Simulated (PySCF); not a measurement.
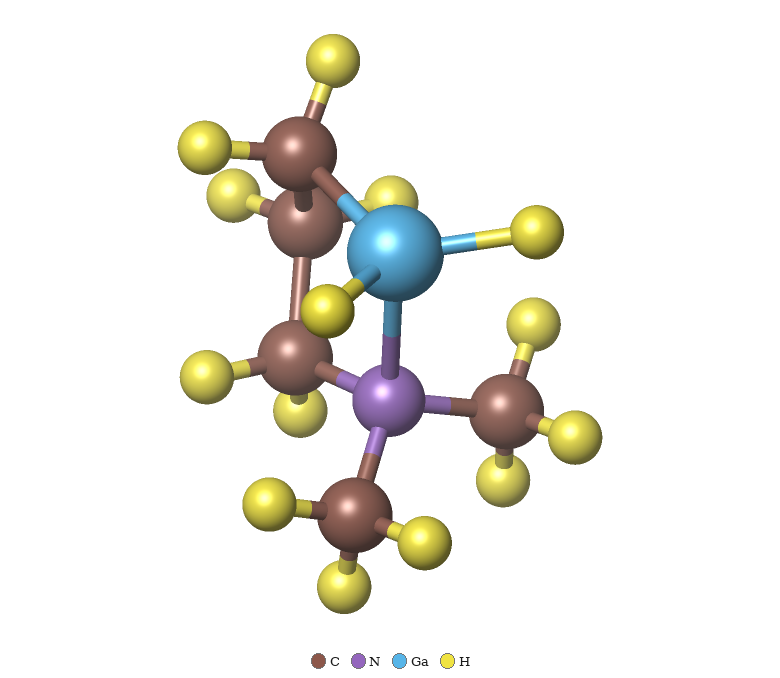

A ball-and-stick model of a molecule.

The geometry was computed by an optimisation with PBE0-D3(BJ)/def2-SVP. No frequency run is at hand to confirm it as a minimum.

Identify the structure.

Formula C5H14GaN. Its SMILES string is `C[N+]1(C)CC[CH2][GaH2-]1`. Coordination, clear cases only: 5 C tetrahedral; 1 N tetrahedral.

The PBE0-D3(BJ)/def2-SVP geometry optimisation behind this (21 atoms in its input) took 6.4 min (wall time) on one thread of Intel Xeon at 2.5 GHz, with a peak memory of 0.89 GiB. The host was shared with other jobs, which can slow a run.
